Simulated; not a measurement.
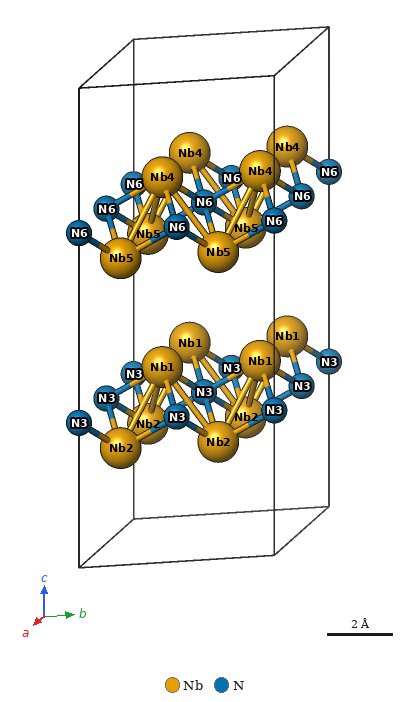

The structure (ball-and-stick view of the 2 × 2 repeat of the cell, with the vacuum cut short, seen slightly off an axis; atoms are numbered from 1 in the order of the input).

# Single-point calculation, with input and output: Nb$_{2}$N

The run: single-point calculation of Nb$_{2}$N (slab, 6 atoms in the cell). Method and program: DFT PBE+D3(BJ), scalar-relativistic, plane waves, PAW, PAW set soft_1, no spin polarisation.

Figures and captions count atoms from 1; the log counts them from 0 in places.

**Output**
```
Engine: dft, x86_64-unknown-linux-gnu
Pseudopotentials: kind: paw
Pseudopotential: Nb, paw, valence charge 13, recommended cutoff 420 eV (normal), [file]
Pseudopotential: N, paw, valence charge 5, recommended cutoff 420 eV (normal), [file]
Functional definition: PBE
  parameter kappa = 0.804
  parameter beta = 0.06672455060314922
  exchange = pbe_x(kappa = kappa, mu = beta*pi^2/3)
  correlation = pbe_c(beta = beta)
Crystal: 6 atoms, lattice volume = 185.109 Å³
Basis set: ecut = 420 eV, 3577 PW (Γ), exchange–correlation on 48×48×300 points (8 copies of the dense FFT grid, shifted against one another)
Bands: 38, of which v1, the nominal top of the filled ones, is band 31 counted from 1 (30 counted from 0)
Symmetry: 6 space group operations
k-points: 19 of 144 (time reversal used)
Non-local potential: Nb, projectors of the file, l = 0: 3, l = 1: 2, l = 2: 2, l = 3: 1
Non-local potential: N, projectors of the file, l = 0: 2, l = 1: 2, l = 2: 1
PAW form: soft (Blöchl's): semilocal exchange-correlation on the pseudo side does not see the compensation charge
PAW one-centre angular grid: Nb, 590 points (default); XC on 64 Gauss nodes
PAW one-centre angular grid: N, 110 points (default); XC on 64 Gauss nodes
Initial density: superposition of atomic densities (neutral atoms: chi_scale 0, normalization atom)
Initial wavefunctions: pseudopotential atomic-orbital guess
Functional: x = pbe(κ = 0.804, μ = 0.2195149727645171), c = pbe(β = 0.06672455060314922)
SCF iter   1: F=—  HF=-18988.594689 eV  |F-HF|=—  |Δ(HF+E_count)|=         —  Δρ=1.10e-1  dr2=3.83e1  ethr=3.10e-3  p=-0.000 e·Å  D=-6.96e-9 V/Å  ΔV_dip=0.00 eV  dr2_dipole=6.49e-7  V_vac-E_F(+/−)=5.77/5.77 eV  ⟨swp⟩=7.8  Hψ=3614  notcnv=0
efield: sawtooth ramp at fractional position 0.8733 (placed from the atoms, in the widest stretch of the axis that holds none; the zero of the levels goes with the place), width 0.0400; the density the first Hamiltonian is built on has a dipole p = -0.000 e·Å; the dipole correction subtracts the counter field D = -6.96e-9 V/Å, which shifts the + side's vacuum level by +0.00 eV against the − side's; the planar-averaged density in the ramp window peaks in size at 3.3e-6 e/Å³
preconditioner: auto → LDOS  [metal: Δε(μ)=0.017 eV  Ē_g=6.612 eV  σ=0.100 eV  W_gap=0.09  n_scr=14 (ndim 8)  ℏωp=13.9 eV  f_vac=0.435  D(μ)=6.09/eV (n_scr^D=46)  β→1.0]
SCF iter   2: F=—  HF=-18980.060097 eV  |F-HF|=—  |Δ(HF+E_count)|=    8.53e0  Δρ=3.58e-2  dr2=5.26e0  ethr=3.10e-3  p=-0.000 e·Å  D=-5.05e-6 V/Å  ΔV_dip=0.00 eV  dr2_dipole=3.47e-6  V_vac-E_F(+/−)=5.12/5.12 eV  ⟨swp⟩=4.8  Hψ=2019  notcnv=0  defer=23
SCF iter   3: F=—  HF=-18980.026578 eV  |F-HF|=—  |Δ(HF+E_count)|=   3.35e-2  Δρ=1.59e-2  dr2=5.97e-1  ethr=3.10e-3  p=0.000 e·Å  D=2.53e-5 V/Å  ΔV_dip=-0.00 eV  dr2_dipole=9.09e-10  V_vac-E_F(+/−)=4.62/4.62 eV  ⟨swp⟩=3.3  Hψ=1502  notcnv=0  defer=25
SCF iter   4: F=—  HF=-18979.878092 eV  |F-HF|=—  |Δ(HF+E_count)|=   1.48e-1  Δρ=3.95e-3  dr2=5.32e-2  ethr=9.63e-4  p=0.000 e·Å  D=2.53e-5 V/Å  ΔV_dip=-0.00 eV  dr2_dipole=3.75e-7  V_vac-E_F(+/−)=4.62/4.62 eV  ⟨swp⟩=3.9  Hψ=1753  notcnv=0  defer=26
SCF iter   5: F=—  HF=-18979.872446 eV  |F-HF|=—  |Δ(HF+E_count)|=   5.65e-3  Δρ=1.11e-3  dr2=1.53e-3  ethr=8.59e-5  p=0.000 e·Å  D=1.75e-5 V/Å  ΔV_dip=-0.00 eV  dr2_dipole=4.62e-7  V_vac-E_F(+/−)=4.65/4.65 eV  ⟨swp⟩=2.1  Hψ=1091  notcnv=0  defer=26
SCF iter   6: F=—  HF=-18979.873930 eV  |F-HF|=—  |Δ(HF+E_count)|=   1.48e-3  Δρ=2.42e-4  dr2=1.21e-4  ethr=2.47e-6  p=0.000 e·Å  D=4.38e-6 V/Å  ΔV_dip=-0.00 eV  dr2_dipole=1.17e-8  V_vac-E_F(+/−)=4.62/4.62 eV  ⟨swp⟩=2.9  Hψ=1376  notcnv=0  defer=26
SCF iter   7: F=—  HF=-18979.873959 eV  |F-HF|=—  |Δ(HF+E_count)|=   2.93e-5  Δρ=7.83e-5  dr2=2.99e-5  ethr=1.95e-7  p=-0.000 e·Å  D=-6.66e-7 V/Å  ΔV_dip=0.00 eV  dr2_dipole=1.62e-10  V_vac-E_F(+/−)=4.62/4.62 eV  ⟨swp⟩=2.4  Hψ=1284  notcnv=0  defer=26
SCF iter   8: F=—  HF=-18979.873826 eV  |F-HF|=—  |Δ(HF+E_count)|=   1.33e-4  Δρ=2.27e-5  dr2=9.60e-7  ethr=4.82e-8  p=0.000 e·Å  D=2.62e-7 V/Å  ΔV_dip=-0.00 eV  dr2_dipole=1.73e-12  V_vac-E_F(+/−)=4.61/4.61 eV  ⟨swp⟩=2.9  Hψ=1395  notcnv=0  defer=26
SCF iter   9: F=—  HF=-18979.873826 eV  |F-HF|=—  |Δ(HF+E_count)|=   2.01e-7  Δρ=6.25e-6  dr2=1.07e-7  ethr=1.61e-10  p=-0.000 e·Å  D=-1.02e-7 V/Å  ΔV_dip=0.00 eV  dr2_dipole=2.70e-13  V_vac-E_F(+/−)=4.61/4.61 eV  ⟨swp⟩=16.3  Hψ=4527  notcnv=0
SCF iter  10: F=-18979.873827 eV  HF=-18979.873827 eV  |F-HF|=4.71e-9  |Δ(HF+E_count)|=   3.74e-8  Δρ=2.41e-6  dr2=1.17e-8  ethr=1.61e-10  p=0.000 e·Å  D=8.49e-8 V/Å  ΔV_dip=-0.00 eV  dr2_dipole=2.20e-13  V_vac-E_F(+/−)=4.61/4.61 eV  ⟨swp⟩=5.6  Hψ=2543  notcnv=0
SCF 1 converged in 10 iterations: F = -18979.873827 eV  dr2 = 1.17e-8
  greatest PAW one-centre occupation: 0.998 electrons in one spin orbital (limit 2), on the Nb atom at site 3 (counted from 0), in its partial waves of l = 0
```

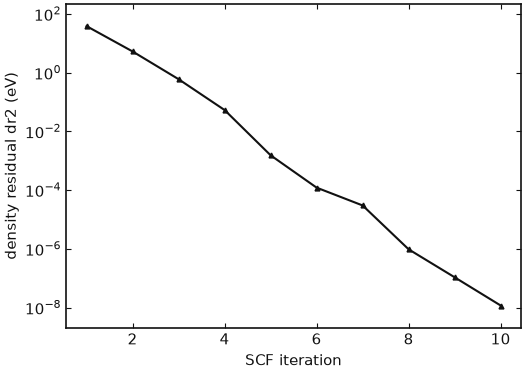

Convergence of the self-consistent field: density residual dr2 against the SCF iteration. The residual falls at every step.

```
SCF converged after 10 iterations
Free energy (F): -18979.873827 eV
Harris-Foulkes:  -18979.873827 eV  (|F-HF|=4.71e-9)
Internal energy: -18979.852823 eV  (E = F + TS)
E sigma→0 (E₀):  -18979.863325 eV
Entropy (-TS):   -0.021004 eV (-3.501 meV/atom)
Fermi energy:    5.720022 eV
Dipole field:    D = 0.000001 V/Å  (p = 0.000001 e·Å, saw-weighted, corrected)
Work function:   Φ+ = 4.6105 eV   Φ− = 4.6106 eV
Levels:          The Fermi level and band energies are counted from a zero that moves with the ramp; work functions are not
--- Per-component energies (eV) ---
  E_band       = -1012.899399
  E_kinetic    = 1747.681777
  E_local      = -41457.402985  (includes V_loc(G=0)·N_el)
  E_nonlocal   = 447.373335
  E_hartree    = 19854.338383
  E_xc         = -779.255055
  E_vxc        = -950.076856  (∫ρ·V_xc dr)
  E_paw        = -12583.687594  (= ΣΔE_a)
  E_vpaw       = -509.152193  (= ΣTr[D̂ρ^β])
  E_aug_tail   = 0.001902  (compensation charges beyond the density's cutoff)
  E_efield     = 0.000000  (sawtooth field / dipole correction)
  E_vefield    = 0.000000  (∫n·V_field dr)
  E_ewald      = 13793.383076
  E_disp       = -2.285662  (pairwise vdW)
  E_smearing   = -0.021004  (= −TS)
  E_closure    = 0.000000  (closes the sum)
  Σ components = -18979.873827   (vs F -18979.873827, Δ=0.00e0)
--- Forces (eV/Å), atoms counted from 1 ---
  atom   1  Nb     0.00000000    -0.00000000     1.47453932
  atom   2  Nb    -0.00000000     0.00000000    -0.22031790
  atom   3  N      0.00000000    -0.00000000     0.11379130
  atom   4  Nb     0.00000000    -0.00000000     0.22032315
  atom   5  Nb    -0.00000000     0.00000000    -1.47454564
  atom   6  N     -0.00000000     0.00000000    -0.11379215
  max |Σ_I F_I| component: 1.92e-6 eV/Å
--- Band table (eV; the first three rows and the last of 19) ---
  k-point 0: bands = ["-49.8866", "-49.8862", "-49.7239", "-49.7236", "-26.5252", "-26.5182", "-25.6145", "-25.6145", "-25.6141", "-25.6141", "-25.6128", "-25.6041", "-25.4867", "-25.4867", "-25.4865", "-25.4865", "-10.7654", "-10.7587", "-2.0614", "-2.0393", "-0.7794", "-0.7794", "-0.7769", "-0.7769", "3.1366", "4.2702", "4.5527", "4.7746", "4.7746", "4.7923", "4.7923", "5.0427", "5.0555", "6.6753", "6.6753", "6.7244", "6.7244", "7.1174"]
  k-point 1: bands = ["-49.8786", "-49.8782", "-49.7206", "-49.7203", "-26.5128", "-26.5063", "-25.7015", "-25.6984", "-25.6341", "-25.6336", "-25.5848", "-25.5806", "-25.5237", "-25.5228", "-25.4893", "-25.4891", "-10.7330", "-10.7273", "-1.9086", "-1.8879", "-0.9020", "-0.8907", "-0.7451", "-0.7424", "3.2673", "4.3005", "4.3258", "4.5150", "4.6967", "4.9015", "4.9210", "5.0949", "5.1242", "6.0609", "6.3036", "6.6131", "6.6640", "7.4094"]
  k-point 2: bands = ["-49.8563", "-49.8559", "-49.7120", "-49.7118", "-26.4823", "-26.4772", "-25.8571", "-25.8543", "-25.6832", "-25.6827", "-25.6389", "-25.6377", "-25.5711", "-25.5660", "-25.5001", "-25.4998", "-10.6577", "-10.6543", "-1.5503", "-1.5292", "-1.1109", "-1.0839", "-0.6648", "-0.6621", "3.3903", "3.6832", "3.8195", "4.5985", "4.6594", "4.9280", "5.2455", "5.2460", "5.2739", "5.9927", "6.3267", "6.6913", "6.7377", "7.3760"]
  k-point 18: bands = ["-49.7240", "-49.7240", "-49.6952", "-49.6952", "-26.3412", "-26.3401", "-26.2651", "-26.2651", "-26.2231", "-26.2231", "-25.8830", "-25.8821", "-25.6885", "-25.6885", "-25.6517", "-25.6517", "-10.4772", "-10.4766", "-1.0542", "-1.0542", "-1.0321", "-1.0321", "-0.1349", "-0.1305", "4.0386", "4.1414", "4.1414", "4.2998", "4.2998", "4.3163", "5.7896", "6.2897", "6.6480", "6.6480", "7.0601", "7.0601", "8.3434", "8.3434"]
```

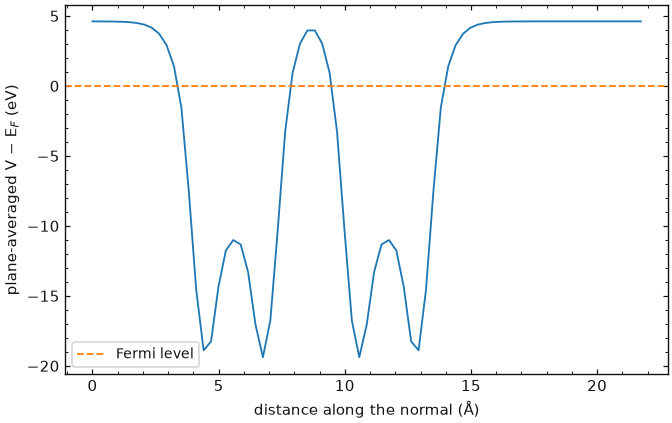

Plane average of the electrostatic potential energy of an electron across the cell, from the Fermi level. The vacuum level lies 4.61 eV above the Fermi level.

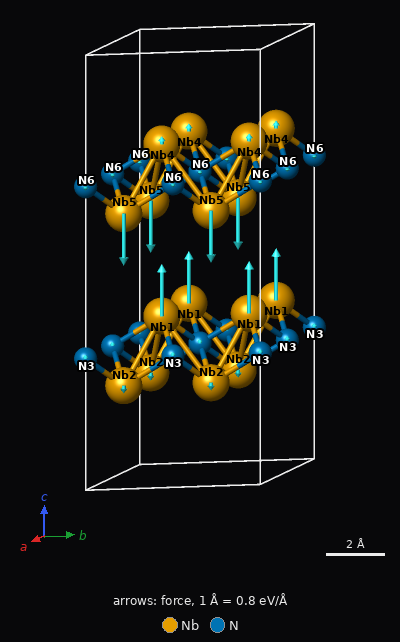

Forces on the atoms as teal arrows (ball-and-stick view of the 2 × 2 repeat of the cell, with the vacuum cut short, seen slightly off an axis; atoms are numbered from 1 in the order of the input). The largest act on Nb1, Nb5 (1.47 eV/Å). The geometry is not a stationary point of this energy.

This output came from the following input.

**Input**
```yaml
crystal:
  lattice:
    - [3.1149508112, 0.0, 0.0]
    - [-1.5574754056, 2.6976265341, 0.0]
    - [0.0, 0.0, 22.0289403343]
  atoms:
    - { symbol: Nb, position: [0.3333333333, 0.6666666667, 0.3070719728] }
    - { symbol: Nb, position: [0.6666666667, 0.3333333333, 0.2042767347] }
    - { symbol: "N", position: [0.0, 0.0, 0.2556743537] }
    - { symbol: Nb, position: [0.3333333333, 1.6666666667, 0.5823675647] }
    - { symbol: Nb, position: [0.6666666667, 1.3333333333, 0.4795723265] }
    - { symbol: "N", position: [0.0, 1.0, 0.5309699456] }
basis:
  ecutwfc: 420
kpoints:
  mp_grid: { grid: [12, 12, 1] }
hamiltonian:
  xc: pbe
  pseudopotentials: { kind: paw, paw: { folder: soft_1 } }
  dispersion: d3bj
scf:
  occupations: { method: gaussian, width: 0.1 }
output:
  forces: true
  eigenvalues: true
efield:
  axis: 3
  dipole_correction: true
  ramp_width: 0.04
```

Command:
```bash
dft run input.yaml --threads 1 --pin off --max-ram 3072MiB --backend cpu --events-out ev --progress --plain --runs-dir out
```

**Key numbers**

```tsv
quantity	value
outcome	converged
electrons treated	62
free energy	−18979.8738 eV
work function, top face	4.61 eV
work function, bottom face	4.61 eV
Fermi energy	5.720 eV
gap on the k-point mesh	none (metallic)
work function (upper face)	4.61 eV
largest force (length of the vector)	1.475 eV/Å
hardware	1 thread of AMD EPYC (Zen 5), 32 GiB of memory available, shared host
wall time	4.4 s
peak memory	0.47 GiB
```
